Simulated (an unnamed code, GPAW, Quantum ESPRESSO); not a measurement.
## Photoemission of a AlN sheet with a substitutional Si in every 18 sites

What would XPS and angle-resolved spectra of a AlN sheet with a substitutional Si in every 18 sites look like?

Calculated with the unnamed code, Quantum ESPRESSO 7.5 and GPAW 26.7.0; DFT, LDA, plane-wave PAW, default files, scalar-relativistic, in the first sound run; inputs show where later runs differ.

## (1) The starting structure

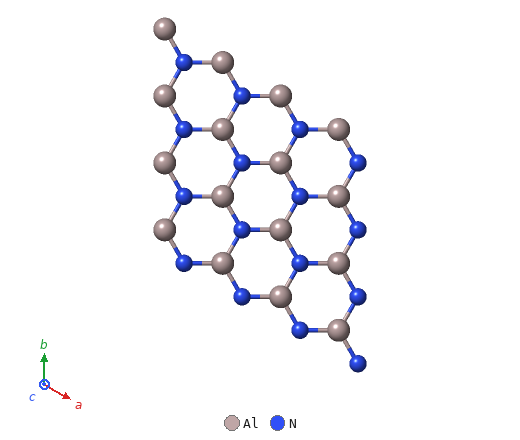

The cell as given, from above (aluminium light grey, nitrogen blue). 4×4×1 cells are drawn.

The cell holds 2 atoms: 1 Al and 1 N. Cell: a = 3.126 Å, b = 3.126 Å, c = 16.000 Å, α = 90.0°, β = 90.0°, γ = 120.0°. It derives from AlN. Vacuum lies along c.

## (2) The plain sheet

The plain sheet, as typed and not relaxed, is the reference.

Contents of input.yaml:

```yaml
crystal:
  lattice:
    - [3.126, 0.0, 0.0]
    - [-1.563, 2.7071954122, 0.0]
    - [0.0, 0.0, 16.0]
  atoms:
    - { symbol: Al, position: [0.3333333333, 0.6666666667, 0.5] }
    - { symbol: "N", position: [0.6666666667, 0.3333333333, 0.5] }
kpoints:
  mp_grid: { grid: [24, 24, 1] }
  band_path:
    path:
      - [0.3333333333333, 0.3333333333333, 0.0]
      - [0.0, 0.0, 0.0]
      - [0.5, 0.0, 0.0]
      - [0.3333333333333, 0.3333333333333, 0.0]
    npoints: 20
scf:
  occupations: { method: fermi_dirac, width: 0.03 }
  n_extra_bands: 8
hamiltonian:
  xc: lda
  pseudopotentials: { kind: paw }
output:
  forces: true
  write_potential: true
  volumetric_format: []
  efg: { contact_densities: true }
  dos:
    projected: true
    de: 0.05
    e_range: [-30, 12]
    method: { smearing: { sigma: 0.1, scheme: gaussian } }
  fatbands: true
```

Started as:

```console
> dft run input.yaml --threads 8 --pin off --max-ram 22528MiB --backend cpu --events-out ev --progress --plain --runs-dir out
```

Numbers of over 12 decimals in the logs are rounded to 6 here.

Log:

```text
scf.n_extra_bands = 8 over 4 filled bands (N_el = 8.0): the run solves 12 bands
Engine: dft, aarch64-unknown-linux-gnu
Pseudopotentials: kind: paw
Pseudopotential: Al, paw, valence charge 3, recommended cutoff 420 eV (normal), Al.paw
Pseudopotential: N, paw, valence charge 5, recommended cutoff 420 eV (normal), N.paw
Functional definition: SPW92
  exchange = slater_x
  correlation = pw_c
Crystal: 2 atoms, lattice volume = 135.403 Å³
Basis set: ecut = 420 eV, 2645 PW (Γ)
Bands: 12, of which v1, the nominal top of the filled ones, is band 4 counted from 1 (3 counted from 0)
Symmetry: 12 space group operations
Space group: P-6m2 (ITA 187), of the structure as read, at distance tolerance 5.1e-5 Å
k-points: 61 of 576 (time reversal used)
Non-local potential: Al, projectors of the file, l = 0: 2, l = 1: 2, l = 2: 1
Non-local potential: N, projectors of the file, l = 0: 2, l = 1: 2, l = 2: 1
PAW form: soft (Blöchl's): semilocal exchange-correlation on the pseudo side does not see the compensation charge
PAW frozen core: Al, regenerated for the run's functional, and the local potential with it (the file was generated under x = pbe(κ = 0.804, μ = 0.219515), c = pbe(β = 0.066725))
PAW frozen core: N, regenerated for the run's functional, and the local potential with it (the file was generated under x = pbe(κ = 0.804, μ = 0.219515), c = pbe(β = 0.066725))
PAW one-centre angular grid: Al, 110 points (default); XC on 64 Gauss nodes
PAW one-centre angular grid: N, 110 points (default); XC on 64 Gauss nodes
Initial density: superposition of atomic densities (neutral atoms: chi_scale 0, normalization atom), corrected by the library's trained network
Initial wavefunctions: pseudopotential atomic-orbital guess
Functional: x = slater, c = lda
SCF iter   1: F=—  HF=-888.555021 eV  |F-HF|=—  |Δ(HF+E_count)|=         —  Δρ=3.71e-3  dr2=2.47e-2  ethr=1.77e-3  ⟨swp⟩=6.5  Hψ=5591  notcnv=0  defer=10
preconditioner: auto → none  [insulator: Δε(μ)=2.804 eV  Ē_g=13.045 eV  σ=0.030 eV  W_gap=1.00  n_scr=8 (ndim 8)  ℏωp=9.0 eV  f_vac=0.698  D(μ)=0.00/eV (n_scr^D=0)  ε∞_Penn≈1.5]
SCF iter   2: F=—  HF=-888.553019 eV  |F-HF|=—  |Δ(HF+E_count)|=   2.00e-3  Δρ=2.93e-3  dr2=9.51e-3  ethr=3.08e-4  ⟨swp⟩=2.6  Hψ=1794  notcnv=0  defer=128
SCF iter   3: F=—  HF=-888.550733 eV  |F-HF|=—  |Δ(HF+E_count)|=   2.29e-3  Δρ=7.07e-4  dr2=3.04e-4  ethr=1.19e-4  ⟨swp⟩=2.5  Hψ=1170  notcnv=0  defer=128
SCF iter   4: F=—  HF=-888.551358 eV  |F-HF|=—  |Δ(HF+E_count)|=   6.25e-4  Δρ=5.87e-5  dr2=4.41e-6  ethr=3.80e-6  ⟨swp⟩=3.5  Hψ=1354  notcnv=0  defer=128
SCF iter   5: F=—  HF=-888.551400 eV  |F-HF|=—  |Δ(HF+E_count)|=   4.23e-5  Δρ=1.01e-5  dr2=1.79e-7  ethr=5.52e-8  ⟨swp⟩=3.1  Hψ=1319  notcnv=0  defer=128
SCF iter   6: F=-888.551401 eV  HF=-888.551401 eV  |F-HF|=9.37e-9  |Δ(HF+E_count)|=   1.23e-6  Δρ=2.24e-6  dr2=1.29e-8  ethr=1.25e-9  ⟨swp⟩=16.3  Hψ=6025  notcnv=0
SCF 1 converged in 6 iterations: F = -888.551401 eV  dr2 = 1.29e-8
  greatest PAW one-centre occupation: 0.783 electrons in one spin orbital (limit 2), on the N atom at site 1 (counted from 0), in its partial waves of l = 0
NSCF: frozen V_eff on 61 k-points
WARN: The output density's exchange-correlation potential varies sharply where the density is thin. Do not read a vacuum level from v_tot or v_xc, or from such a field of the output density. On a cell that repeats whose density bears no net charge and no dipole along the vacuum's axis use v_es (v_loc + v_h of the components); under efield.dipole_correction with no amplitude use v_es + v_field, which holds any externa [...]
SCF converged after 6 iterations
Free energy (F): -888.551401 eV
Harris-Foulkes:  -888.551401 eV  (|F-HF|=9.37e-9)
Internal energy: -888.551401 eV  (E = F + TS)
E sigma→0 (E₀):  -888.551401 eV
Fermi energy:    -2.218764 eV
--- Per-component energies (eV) ---
  E_band       = -67.106904
  E_kinetic    = 155.070761
  E_local      = -1683.504332  (includes V_loc(G=0)·N_el)
  E_nonlocal   = 57.991876
  E_hartree    = 766.361325
  E_xc         = -98.444252
  E_vxc        = -104.773474  (∫ρ·V_xc dr)
  E_paw        = -561.960824  (= ΣΔE_a)
  E_vpaw       = -24.610215  (= ΣTr[D̂ρ^β])
  E_aug_tail   = 0.000089  (compensation charges beyond the density's cutoff)
  E_ewald      = 475.798196
  E_core_change = 0.135761  (= ΣΔE_core)
  E_smearing   = -0.000000  (= −TS)
  E_closure    = -0.000000  (closes the sum)
  Σ components = -888.551401   (vs F -888.551401, Δ=0.00e0)
--- Forces (eV/Å), atoms counted from 1 ---
  atom   1  Al     0.00000000    -0.00000000     0.00000000
  atom   2  N     -0.00000000     0.00000000     0.00000000
  max |Σ_I F_I| component: 7.40e-17 eV/Å
--- PAW observables at the nuclei: V_zz in 10²¹ V/m², potentials from the cell's mean, atoms counted from 1 ---
  atom   1  Al V_zz =    +9.146275   η = 0.0000   by run symmetry: allowed
            electrostatic potential = -1219.727226 V   contact ρ = 9983.069783 e/Å³
  atom   2  N  V_zz =    +0.247175   η = 0.0000   by run symmetry: allowed
            electrostatic potential = -504.733990 V   contact ρ = 1389.403165 e/Å³
--- Band table (eV; the first three rows and the last of 61) ---
  k-point 0: bands = [-17.1982, -5.9882, -4.4331, -4.4331, -0.7899, 1.4306, 1.9329, 3.1705, ... 4 higher]
  k-point 1: bands = [-17.1789, -5.9642, -4.5348, -4.4474, -0.7194, 1.4558, 1.9728, 3.2183, ... 4 higher]
  k-point 2: bands = [-17.1218, -5.8925, -4.8156, -4.4892, -0.5279, 1.5295, 2.0908, 3.3576, ... 4 higher]
  k-point 60: bands = [-15.5636, -7.5806, -7.3522, -3.7011, 2.2054, 4.2760, 4.4834, 5.2999, ... 4 higher]
```

Wall time 3 s (8 threads of Arm Neoverse V2, shared host); peak memory 0.52 GiB; 17 s of CPU time.

Reading the cycles: dr2 is the Hartree energy of the density residual (eV), the measure of convergence; HF is the Harris–Foulkes estimate of the energy, which meets the free energy F at convergence.

This step gave:

| Item | Value |
| --- | --- |
| free energy | -888.5514 eV |
| Fermi energy | -2.219 eV |
| symmetry operations | 12 |
| gap on the k-mesh | 2.911 eV |
| zero of energy | valence-band maximum |
| share of occupied states in no projected shell | 0.009 of the occupied states in the window |
| gap on the path | 2.911 eV |
| least direct gap on the path | 3.643 eV |
| valence top on path | 0 eV |
| ionisation potential, upper face | 5.624 eV |
| upper vacuum level less the lowest empty level (Kohn–Sham affinity) | 2.713 eV |
| ionisation potential, lower face | 5.624 eV |

Electronic bands along the path, in eV, zero at the valence-band maximum; v1 is the highest filled band, c1 the lowest empty one:

| point | v4 | v3 | v2 | v1 | c1 | c2 | c3 |
| --- | --- | --- | --- | --- | --- | --- | --- |
| K | -11.86 | -3.88 | -3.65 | 0.00 | 5.91 | 7.98 | 8.19 |
| Γ | -13.50 | -2.29 | -0.73 | -0.73 | 2.91 | 5.13 | 5.63 |
| M | -12.06 | -4.88 | -1.47 | -0.30 | 5.20 | 6.03 | 8.25 |
| K | -11.86 | -3.88 | -3.65 | 0.00 | 5.91 | 7.98 | 8.19 |

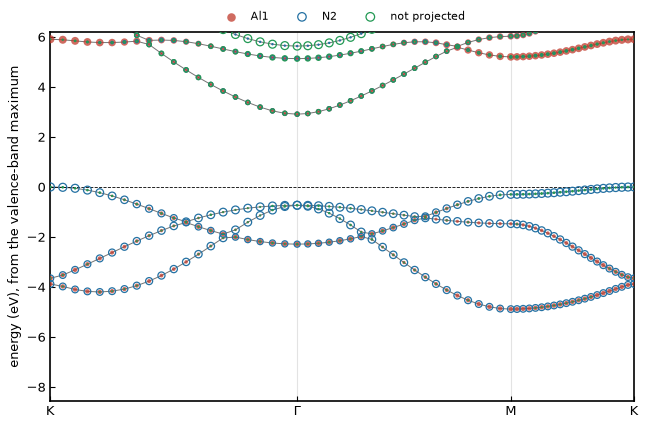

Electronic bands along the path; dots are coloured as in the legend, and their area grows with the weight.

This run's widths, added to any smearing of the DOS itself: Gaussian 0.3 eV, Lorentzian 0.2 eV plus 0.03 an eV of depth. Table of intensity by binding energy, zero at the valence-band maximum; values in % of the maximum within 13 eV:

| binding energy (eV) | 21.2 eV | 40.8 eV | 1486.7 eV | 5414.7 eV | 8047.8 eV |
| --- | --- | --- | --- | --- | --- |
| -1 | 2.43 | 2.45 | 0.324 | 0.262 | 0.263 |
| 0 | 42.3 | 41.9 | 2.36 | 0.839 | 0.705 |
| 1 | 90.6 | 90.3 | 6.78 | 3.30 | 3.04 |
| 2 | 65.8 | 66.4 | 9.96 | 8.68 | 8.93 |
| 3 | 30.9 | 31.8 | 9.70 | 11.0 | 11.7 |
| 4 | 40.0 | 41.3 | 16.8 | 21.1 | 22.7 |
| 5 | 15.5 | 15.9 | 6.59 | 8.61 | 9.39 |
| 6 | 1.75 | 1.89 | 1.00 | 1.17 | 1.23 |
| 7 | 0.782 | 0.935 | 0.798 | 0.860 | 0.887 |
| 8 | 0.465 | 0.684 | 0.972 | 1.01 | 1.03 |
| 9 | 0.315 | 0.676 | 1.50 | 1.53 | 1.54 |
| 10 | 0.229 | 0.968 | 2.97 | 3.00 | 3.02 |
| 11 | 0.175 | 2.62 | 9.63 | 9.66 | 9.67 |
| 12 | - | 23.4 | 91.0 | 90.7 | 90.6 |
| 13 | - | 14.7 | 59.7 | 62.5 | 63.4 |
| 14 | - | 2.71 | 10.9 | 11.6 | 11.8 |
| 15 | - | 0.798 | 2.95 | 3.07 | 3.11 |

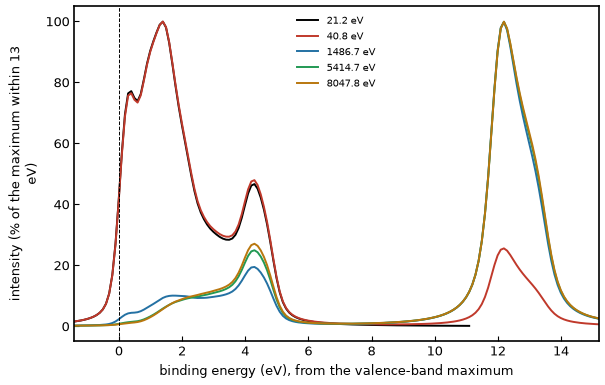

Intensity against binding energy.

Maxima picked by a test of local sharpness, so broad peaks and shoulders can be missing; peaks within 0.45 eV of a curve's cut are left out. Valence peaks, by row:

| photon energy (eV) | binding energy (eV) | height (% of the maximum within 13 eV) | main shell | its share (%) |
| --- | --- | --- | --- | --- |
| 21.2 | 4.268 | 46.82 | N 2p | 98.06 |
| 21.2 | 1.368 | 100 | N 2p | 99.71 |
| 21.2 | 0.3676 | 77.53 | N 2p | 99.9 |
| 40.8 | 12.17 | 25.64 | N 2s | 91.71 |
| 40.8 | 4.268 | 48.13 | N 2p | 93.92 |
| 40.8 | 1.368 | 100 | N 2p | 98.17 |
| 40.8 | 0.3676 | 76.83 | N 2p | 99.27 |
| 1487 | 12.17 | 100 | N 2s | 93.72 |
| 1487 | 4.268 | 19.56 | Al 3s | 70.89 |
| 5415 | 12.17 | 100 | N 2s | 92.18 |
| 5415 | 4.268 | 25.02 | Al 3s | 85.36 |
| 8048 | 12.17 | 100 | N 2s | 91.52 |
| 8048 | 4.268 | 27.14 | Al 3s | 87.35 |

From the valence-band maximum. The planar mean, electrostatic potential by z:

| z (Å) | planar mean, electrostatic potential (eV) |
| --- | --- |
| 0 | 5.62 |
| 2 | 5.62 |
| 4 | 5.62 |
| 6 | 5.45 |
| 8 | -11.2 |
| 10 | 5.45 |
| 12 | 5.62 |
| 14 | 5.62 |

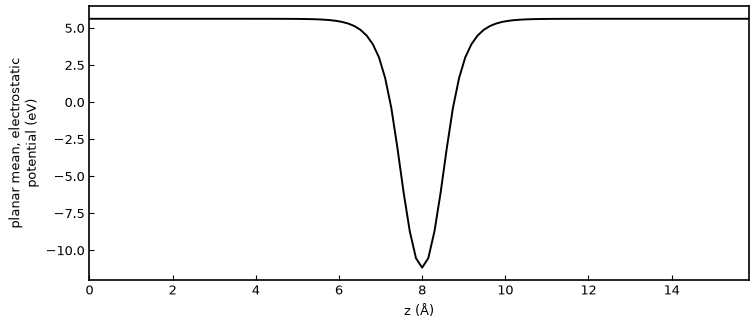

Planar mean, electrostatic potential, plotted against z.

The spectra weight each projected shell by its atomic cross section (Dirac–Hartree–Slater) and angular factor, for linear light with the analyser at 0° from the polarisation. Broadening, on top of any smearing of the DOS itself: a Gaussian of 0.3 eV and a Lorentzian of 0.2 eV plus 0.03 times the binding energy (full widths), Fermi edge at 77 K. Each atom is damped by exp[−depth/(λ cos θ)], θ = 45° from the normal, λ from the universal curve. Curves are cut 10 eV under the photon energy, above any shell that the free atom's threshold puts out of reach, or at the lower edge of the window: 11.1 eV at 21.2 eV, 15.2 eV at 40.8 eV, 15.2 eV at 1486.7 eV, 15.2 eV at 5414.7 eV and 15.2 eV at 8047.8 eV. Dipole terms alone, which is rough above 3 keV; no background, satellites or final-state effects.

How the area divides among the shells (%):

| shell | 21.2 eV | 40.8 eV | 1486.7 eV | 5414.7 eV | 8047.8 eV |
| --- | --- | --- | --- | --- | --- |
| Al 3s | 0.6 | 1.5 | 18.3 | 27.5 | 30.0 |
| Al 3p | 0.1 | 1.5 | 2.9 | 1.0 | 0.7 |
| N 2s | 0.0 | 12.3 | 73.2 | 70.4 | 68.6 |
| N 2p | 99.3 | 84.7 | 5.6 | 1.1 | 0.7 |

Cross sections used, in Mb an electron:

| shell | 21.2 eV | 40.8 eV | 1486.7 eV | 5414.7 eV | 8047.8 eV |
| --- | --- | --- | --- | --- | --- |
| Al 3s | 0.15 | 0.15 | 3.5e-4 | 1.3e-5 | 4.3e-6 |
| Al 3p | 0.070 | 0.10 | 4.0e-5 | 4.4e-7 | 1.0e-7 |
| N 2s | - | 0.52 | 5.8e-4 | 1.4e-5 | 4.1e-6 |
| N 2p | 3.1 | 1.3 | 2.8e-5 | 1.8e-7 | 3.6e-8 |

[end of part 1 of 7]

[Logs are printed without paths, hosts, clocks, repeated set-up lines and the standing remarks that a program may print on its own settings, such as how far it seeks lower states.]

[Hosts, paths, dates, database ids (printed as entryN), source tags and the programs' standing remarks are cut or masked in the printed files.]

[Maps of the electrostatic potential energy from the unnamed code leave out the sawtooth potential of an applied field or a dipole correction, so their vacuum need not be flat; work functions include it.]
